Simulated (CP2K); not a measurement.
Consider 2-carboxyfuran at its PBE geometry (Å).

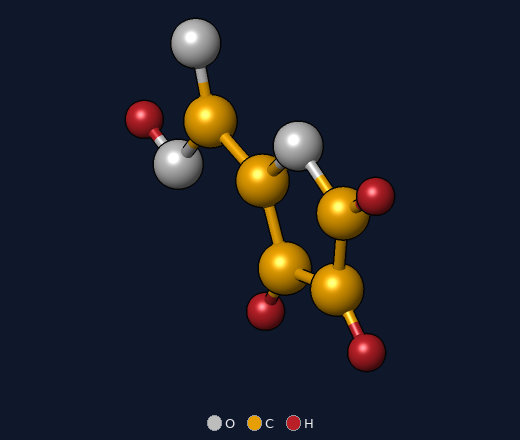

The molecule (oxygen light grey, carbon orange, hydrogen red).

```xyz
12

O     2.2506   -0.7209    1.3800
C     1.7146   -0.2362    0.3970
O     2.4276    0.2546   -0.6689
C     0.2797   -0.0930    0.1742
C    -0.4609    0.4167   -0.8674
C    -1.8279    0.2834   -0.4952
C    -1.8280   -0.2981    0.7472
O    -0.5546   -0.5368    1.1766
H     3.3657    0.1197   -0.4229
H    -0.0548    0.8300   -1.7835
H    -2.6993    0.5784   -1.0686
H    -2.6128   -0.5978    1.4314
```

Method: CP2K XAS_TDP, all-electron GAPW, PBEh(45%), aug-cc-pVDZ, TDA, GW2X-corrected core level, no relativity.

Predict the bright core excitations at the C K edge.

Leading lines: C2 290.02 eV, C4 288.09 eV, C5 287.11 eV, C6 288.06 eV and C7 288.17 eV. The leading line of an atom is its first one with 35 % of the strongest within 2.5 eV of its lowest line over the strength cut. Core ionisation energies at this level: C5 292.72, C6 292.57, C7 293.94, C2 296.66 and C4 293.58 eV.

The first six lines of each atom with a strength over 0.0015:

```csv
atom,energy (eV),states,"strength, one atom",above the computed threshold
C2 (bonded to C and 2 O),290.02,1,0.0642,
,294.77,1,0.0037,
,294.95,1,0.0151,
,296.12,1,0.0018,
,296.17,1,0.0021,
,296.51,1,0.0149,
C4 (bonded to 2 C and O),288.09,1,0.0311,
,291.66,1,0.0191,
,291.88,1,0.0165,
,292.32,1,0.0126,
,292.39,1,0.0116,
,292.71,1,0.0073,
C5 (bonded to 2 C and H),287.11,1,0.0461,
,290.51,1,0.0070,
,290.78,1,0.0089,
,291.83,1,0.0029,
,292.27,1,0.0017,
,292.34,1,0.0027,
C6 (bonded to 2 C and H),288.06,1,0.0377,
,289.06,1,0.0157,
,290.48,1,0.0104,
,291.64,1,0.0023,
,292.06,1,0.0023,
,292.23,1,0.0026,
"C7 (bonded to C, O and H)",288.17,1,0.0524,
,291.74,1,0.0052,
,291.85,1,0.0161,
,292.59,1,0.0141,
,292.89,1,0.0056,
,293.27,1,0.0026,
```

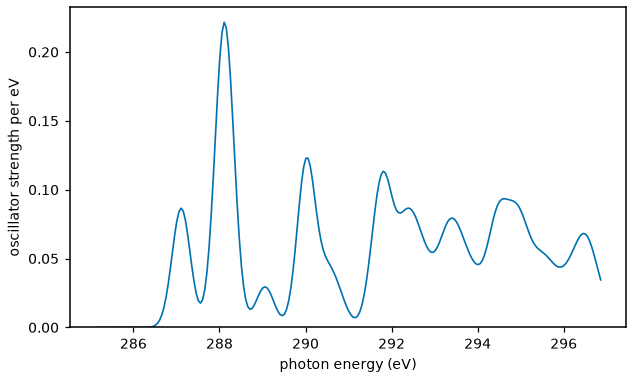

All atoms added, broadened by 0.5 eV.

Lines are vertical, at one geometry, with no vibrational structure. GW2X ionisation energies and lines can be off by 1 to 2 eV either way, and a good line position may hide errors that cancel. These values hold no scalar relativity, about 0.1 eV for C 1s. Rydberg lines, and the discretised continuum above threshold, depend on the basis and the box.

Measured cost: 54 s on 2 threads of Arm Neoverse V2, shared host (CP2K, core-level spectrum, PBEh(45%), all-electron, C5H4O3, 12 atoms, basis aug-cc-pVDZ).

[Banner, clock and machine lines of the logs are left out without a mark of their own.]

[Logs are printed without paths, hosts, clocks, repeated set-up lines and the standing remarks that a program may print on its own settings, such as how far it seeks lower states.]

[Hosts, paths, dates, database ids (printed as entryN), source tags and the programs' standing remarks are cut or masked in the printed files.]
